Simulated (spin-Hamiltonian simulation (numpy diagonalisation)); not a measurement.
# A muon bound to an electron: polarisation and precession

Computed from the exact levels of a muon and an electron spin that couple to one another. The muon's hyperfine coupling is 4370 MHz, the same in all directions. In the right-hand plot larger points have a larger amplitude, and those under 0.02 are left out.

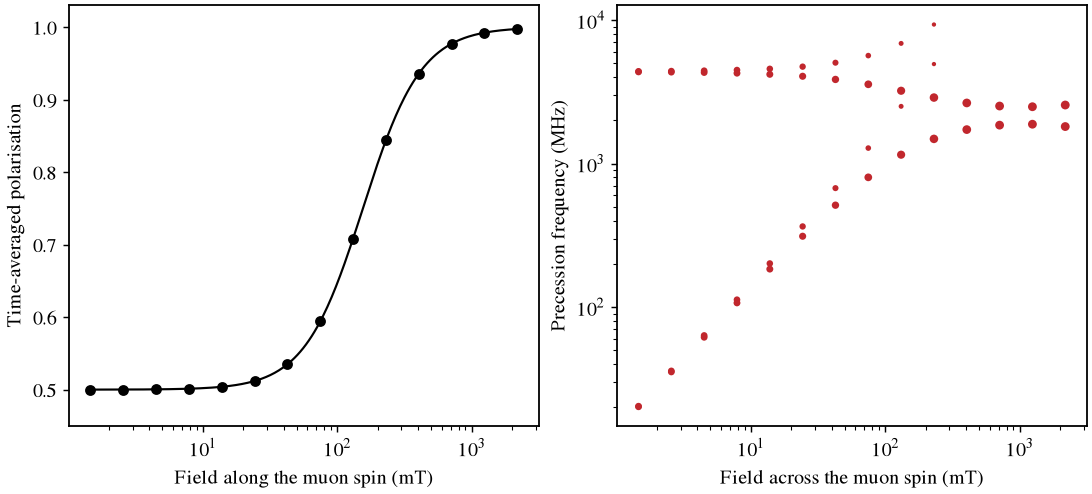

At low field half of the polarisation is lost to oscillations between muon and electron. A field along the spin restores it: P = 1/2 + x²/(2(1 + x²)) with x = B/B₀ (the line). B₀ is the hyperfine coupling over the summed gyromagnetic ratios, 155 mT here, and there P is 0.75. At 2185 mT across the spin two frequencies remain, 1811.4 and 2558.6 MHz; their sum is the hyperfine coupling.
